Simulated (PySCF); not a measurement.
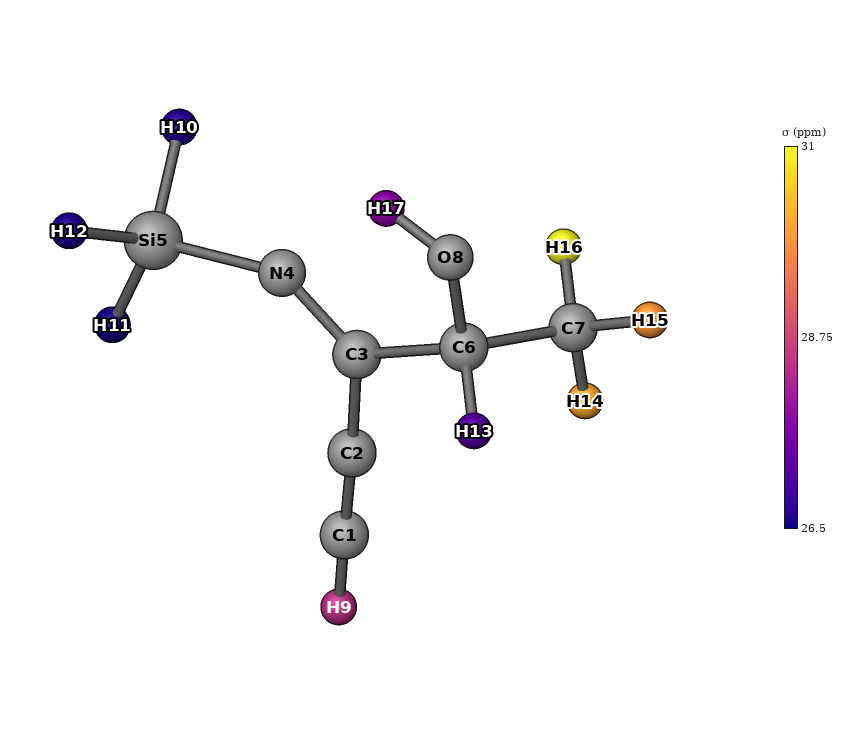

Atoms are coloured by their isotropic NMR shieldings (H only, the others grey). Computed geometry: GFN2-xTB optimisation. No frequency run is at hand to confirm it as a minimum. Method: GIAO PBE0/pcSseg-1 NMR shielding, non-relativistic, gas phase (PySCF 2.14.0).

Give the isotropic NMR shieldings of the H atoms atom by atom.

```
atom  σ (ppm)
  H9    28.48
 H10    26.71
 H11    26.55
 H12    26.63
 H13    27.20
 H14    30.13
 H15    29.95
 H16    30.94
 H17    27.79
```

The geometry is semi-empirical. Around Si such bond lengths and angles can be off by a tenth of an ångström or more and by several degrees, and values that hang on the shape move with them.

The PBE0/pcSseg-1 NMR shielding run behind this (17 atoms in its input) took 71 s of wall time on one thread of Arm Neoverse N1, with a peak memory of 0.85 GiB. The host was shared, so the time is rough.
